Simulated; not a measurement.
```xyz
13

Al    0.5156   -0.0073   -1.1358
Si    0.3498   -0.4232    2.0223
C     0.1248   -1.2141    0.3499
H     1.9504   -0.0759   -1.8212
C    -0.8150    1.2729   -1.7640
H    -0.5605    0.7486    2.1650
H     1.7447    0.0798    2.1788
H     0.0759   -1.3528    3.1533
H    -0.9171   -1.5496    0.2828
H     0.7714   -2.0968    0.2975
H    -0.3977    2.2841   -1.8078
H    -1.7089    1.3036   -1.1363
H    -1.1332    1.0306   -2.7842
```

The product side of a reaction path; geometry: PBE0-D4/def2-TZVP.

The calculation used RKS PBE0-D4/def2-TZVPP.

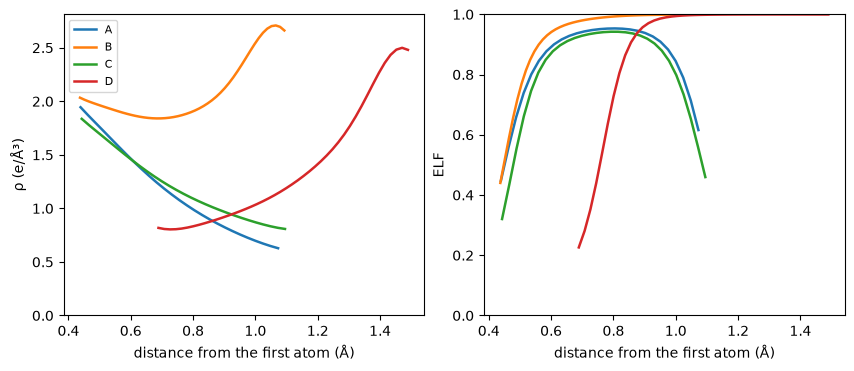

C$_{2}$H$_{9}$AlSi. Total electron density and electron localisation function along straight lines between neighbouring atoms. The curves leave out the atomic cores.

> Which curve belongs to which contact (C–Al, C–H, C–Si and Si–H)? The first atom named is at distance zero.

Curve A: C–Al (1.95 Å): the density is about 0.73 e/Å³ at the midpoint; the ELF peaks at about 0.95 between the atoms: a polar covalent bond. Curve B: C–H (1.09 Å): ρ is about 1.9 e/Å³ halfway; the ELF climbs to about 1 towards the hydrogen, as it does in any bond to H (an ordinary covalent bond to hydrogen). Curve C: C–Si (1.86 Å): ρ is about 0.93 e/Å³ halfway; the ELF peaks at about 0.95 between the atoms (localised, covalent bonding). Curve D: Si–H (1.49 Å): ρ is about 0.81 e/Å³ halfway; the ELF climbs to about 1 towards the hydrogen.

Time and hardware: a run of the PBE0-D4/def2-TZVPP calculation behind this (13 atoms in its input) took 5 s on 4 threads of Arm Neoverse N1. Launch command: `dft run in.yaml --threads 4 --pin off --events-out ev --progress --plain --max-ram 9574MiB`. The host was shared with other jobs. The program was a development build.
